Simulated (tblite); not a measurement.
# [CH4AlCl2]− (SMILES Cl[CH2][AlH2-][Cl]) at GFN2-xTB

What is the vertical ionisation energy of [CH4AlCl2]− at GFN2-xTB? Input form: a Python script.

The results are computed with tblite 0.8.0.

6 further runs of the same task are left out: 6 set aside as unsound or not needed.

### 1 The system as given

[CH4AlCl2]−: 8 atoms, total charge -1, spin state singlet. As SMILES, `Cl[CH2][AlH2-][Cl]`. Geometry: a GFN2-xTB relaxation, a rough one for these elements and not checked as a minimum. This is one conformer, not always the lowest.

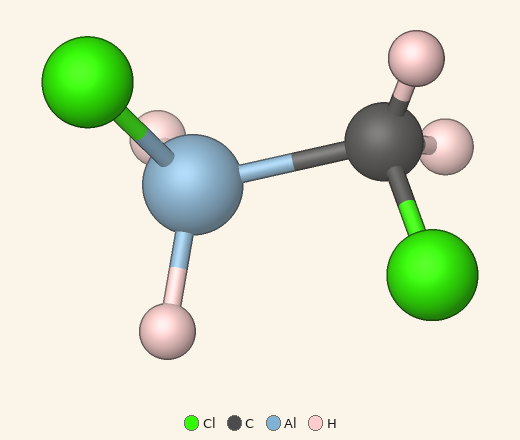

The structure, seen from a chosen angle (chlorine green, carbon dark grey, aluminium light blue, hydrogen pink).

### 2 Energy and forces at GFN2-xTB

The input, xtb_job.py:

```python
import json
import numpy as np
from tblite.interface import Calculator
from tblite.interface import symbols_to_numbers

geometry = """
Cl    -1.198710     0.962540     1.523080
C      0.200110     0.984650     0.395640
Al     0.053100    -0.928360    -0.412650
Cl    -0.941350    -0.787820    -2.243240
H      0.055180     1.894300    -0.201420
H      1.064010     1.183370     1.042670
H      1.547600    -1.428500    -0.644780
H     -0.779950    -1.880170     0.540710
"""
lines = [l.split() for l in geometry.strip().splitlines()]
symbols = [l[0] for l in lines]
numbers = np.array(symbols_to_numbers(symbols))
positions = np.array([l[1:4] for l in lines], float) / 0.5291772

calc = Calculator("GFN2-xTB", numbers, positions, charge=-1, uhf=0)
calc.set("verbosity", 0)
calc.set("accuracy", 0.1)
calc.add("spin-polarization", 1.0)
res = calc.singlepoint()

print(f"Energy: {res.get('energy') * 627.5095:.8f} kcal/mol")
eps = np.atleast_2d(res.get("orbital-energies")) * 27.211386
occ = np.atleast_2d(res.get("orbital-occupations"))
filled = occ.sum(axis=0) if eps.shape[0] == 1 else occ[0]
homo = np.nonzero(filled > 0.5)[0].max()
print("  MO   occupation   energy/eV")
for i in range(max(0, homo - 4), min(eps.shape[1], homo + 5)):
    print(f"{i + 1:4d} {filled[i]:10.4f} {eps[0, i]:12.4f}")
mu = res.get("dipole") * 2.541746
print(f"dipole: {np.linalg.norm(mu):.4f} D, components " + " ".join(f"{c:.4f}" for c in mu))
q = res.get("charges")
g = res.get("gradient")
print("atom     charge      dE/dx        dE/dy        dE/dz   (Eh/bohr)")
for i, s in enumerate(symbols):
    print(f"{s:<2}{i + 1:<3} {q[i]:9.4f} {g[i, 0]:12.7f} {g[i, 1]:12.7f} {g[i, 2]:12.7f}")
print(f"gradient norm {np.linalg.norm(g):.6f} Eh/bohr")
out = {k: np.asarray(res.get(k)).tolist() for k in ("energy", "gradient", "charges", "dipole", "orbital-energies", "orbital-occupations")}
out.update(symbols=symbols, positions=(positions * 0.529177210903).tolist())
json.dump(out, open("results.json", "w"))
```

Run with:

```console
python xtb_job.py
```

What it wrote:

```text
Energy: -9206.92682663 kcal/mol
  MO   occupation   energy/eV
   9     1.0000      -7.2562
  10     1.0000      -7.1217
  11     1.0000      -6.8558
  12     1.0000      -6.2531
  13     1.0000      -5.9695
  14     0.0000      -0.2250
  15     0.0000       1.0684
  16     0.0000       1.3712
  17     0.0000       1.7953
dipole: 4.5492 D, components 3.0405 2.7100 2.0264
atom     charge      dE/dx        dE/dy        dE/dz   (Eh/bohr)
Cl1     -0.2858   -0.0002632   -0.0000466    0.0001879
C 2     -0.0746    0.0001310    0.0000597   -0.0001572
Al3      0.3122    0.0001855    0.0000845    0.0000919
Cl4     -0.3912   -0.0000495   -0.0000280    0.0001281
H 5     -0.0047    0.0002181   -0.0000612   -0.0000081
H 6     -0.0172   -0.0001555    0.0000399   -0.0000591
H 7     -0.2862   -0.0000259   -0.0000390   -0.0001002
H 8     -0.2526   -0.0000404   -0.0000093   -0.0000834
gradient norm 0.000569 Eh/bohr
```

It took 0.22 s on 1 thread of Intel Xeon at 2.50GHz (Skylake/Cascade Lake), shared host.

### 3 Doublet neutral CH4AlCl2, same level

The input, job.py:

```python
import json
import numpy as np
from tblite.interface import Calculator

symbols = ["Cl", "C", "Al", "Cl", "H", "H", "H", "H"]
numbers = np.array([17, 6, 13, 17, 1, 1, 1, 1])
positions = np.array([  # bohr
    [-2.265234, 1.818937, 2.878204],
    [0.378153, 1.860719, 0.747651],
    [0.100344, -1.754346, -0.779795],
    [-1.778894, -1.488764, -4.239109],
    [0.104275, 3.579708, -0.380629],
    [2.010687, 2.236245, 1.970361],
    [2.924540, -2.699474, -1.218458],
    [-1.473892, -3.553006, 1.021794],
])

calculator = Calculator("GFN2-xTB", numbers, positions, charge=0, uhf=1)
calculator.set("accuracy", 0.1)
calculator.add("spin-polarization", 1.0)
sp = calculator.singlepoint()

print(f"Energy: {sp.get('energy') * 27.211386:.8f} eV")
eps = np.atleast_2d(sp.get("orbital-energies")) * 27.211386
occ = np.atleast_2d(sp.get("orbital-occupations"))
filled = occ.sum(axis=0) if eps.shape[0] == 1 else occ[0]
homo = np.nonzero(filled > 0.5)[0].max()
print(f"HOMO {eps[0, homo]:.4f} eV")
if homo + 1 < eps.shape[1]:
    print(f"LUMO {eps[0, homo + 1]:.4f} eV, gap {eps[0, homo + 1] - eps[0, homo]:.4f} eV")
mu = sp.get("dipole") * 2.541746
print(f"dipole: {np.linalg.norm(mu):.4f} D, components " + " ".join(f"{c:.4f}" for c in mu))
q = sp.get("charges")
g = sp.get("gradient")
print("atom     charge      dE/dx        dE/dy        dE/dz   (Eh/bohr)")
for i, s in enumerate(symbols):
    print(f"{s:<2}{i + 1:<3} {q[i]:9.4f} {g[i, 0]:12.7f} {g[i, 1]:12.7f} {g[i, 2]:12.7f}")
print(f"gradient norm {np.linalg.norm(g):.6f} Eh/bohr")
out = {k: np.asarray(sp.get(k)).tolist() for k in ("energy", "gradient", "charges", "dipole", "orbital-energies", "orbital-occupations")}
out.update(symbols=symbols, positions=(positions * 0.529177210903).tolist())
json.dump(out, open("results.json", "w"))
```

Run with:

```console
python job.py
```

What it wrote:

```text
------------------------------------------------------------
  cycle        total energy    energy error   density error
------------------------------------------------------------
      1     -14.24142139877  -1.4299206E+01   2.8454896E-01
      2     -14.28065198488  -3.9230586E-02   1.8829188E-01
      3     -14.30354235646  -2.2890372E-02   1.3325593E-01
      4     -14.32171376456  -1.8171408E-02   1.0663525E-01
      5     -14.35153700571  -2.9823241E-02   4.4159875E-02
      6     -14.34968453890   1.8524668E-03   6.3361093E-02
      7     -14.33357456990   1.6109969E-02   9.7442963E-02
      8     -14.35461049396  -2.1035924E-02   2.4842536E-02
      9     -14.35520468264  -5.9418868E-04   1.6857700E-02
     10     -14.35601156586  -8.0688322E-04   4.4876374E-03
     11     -14.35531727453   6.9429134E-04   1.8075292E-02
     12     -14.35569629039  -3.7901587E-04   1.2066826E-02
     13     -14.35581866284  -1.2237245E-04   9.5907025E-03
     14     -14.35602532501  -2.0666216E-04   7.7068635E-04
     15     -14.35602573144  -4.0643615E-07   7.1763316E-04
     16     -14.35602543071   3.0073085E-07   7.9188765E-04
     17     -14.35602672410  -1.2933936E-06   3.0626294E-04
     18     -14.35602685944  -1.3533176E-07   1.6646581E-04
     19     -14.35602689988  -4.0445402E-08   6.2046599E-05
     20     -14.35602690389  -4.0099160E-09   4.2606745E-05
     21     -14.35602690040   3.4917917E-09   5.9098756E-05
     22     -14.35602690804  -7.6402102E-09   3.7802208E-06
     23     -14.35602690785   1.8786750E-10   9.7328626E-06
     24     -14.35602690793  -8.0461859E-11   7.6387113E-06
     25     -14.35602690806  -1.2488677E-10   1.9029396E-06
------------------------------------------------------------

 total:                                   0.024 sec
Energy: -390.64738962 eV
HOMO -11.4236 eV
LUMO -5.5241 eV, gap 5.8995 eV
dipole: 2.9877 D, components 1.7458 1.3843 1.9906
atom     charge      dE/dx        dE/dy        dE/dz   (Eh/bohr)
Cl1     -0.0613   -0.0096663    0.0074262    0.0107955
C 2     -0.0659    0.0056882   -0.0202781   -0.0201475
Al3      0.3153    0.0131447    0.0047986    0.0220487
Cl4     -0.2545   -0.0065222   -0.0005330   -0.0128837
H 5      0.0931   -0.0000094    0.0079392    0.0056491
H 6      0.0814   -0.0011470    0.0055611    0.0028718
H 7     -0.0370    0.0011740   -0.0029216   -0.0055206
H 8     -0.0711   -0.0026619   -0.0019925   -0.0028133
gradient norm 0.046906 Eh/bohr
```

Run time: 0.22 s. Hardware: 1 thread of Intel Xeon at 2.50GHz (Skylake/Cascade Lake), shared host.

### 4 What came out

Level: GFN2-xTB.

```
                                                       quantity         value
                              singlet [CH4AlCl2]−: total energy  -14.67217 Eh
                               singlet [CH4AlCl2]−: HOMO energy      -5.97 eV
                               singlet [CH4AlCl2]−: LUMO energy      -0.22 eV
                             singlet [CH4AlCl2]−: HOMO–LUMO gap       5.74 eV
                  singlet [CH4AlCl2]−: largest force on an atom    0.017 eV/Å
                         doublet neutral CH4AlCl2: total energy  -14.35603 Eh
                        doublet neutral CH4AlCl2: dipole moment        2.99 D
doublet neutral CH4AlCl2: HOMO energy (as the program lists it)     -11.42 eV
doublet neutral CH4AlCl2: LUMO energy (as the program lists it)      -5.52 eV
             doublet neutral CH4AlCl2: largest force on an atom    1.499 eV/Å
            vertical detachment energy (to the doublet neutral)      8.603 eV
```

What this shows: Removing an electron at fixed nuclei costs 8.60 eV (198 kcal/mol). xTB total energies overstate such differences by several eV unless an empirical shift is taken off; none is applied here. Mulliken charges (singlet [CH4AlCl2]−) run from -0.39 on Cl4 to +0.31 on Al3.
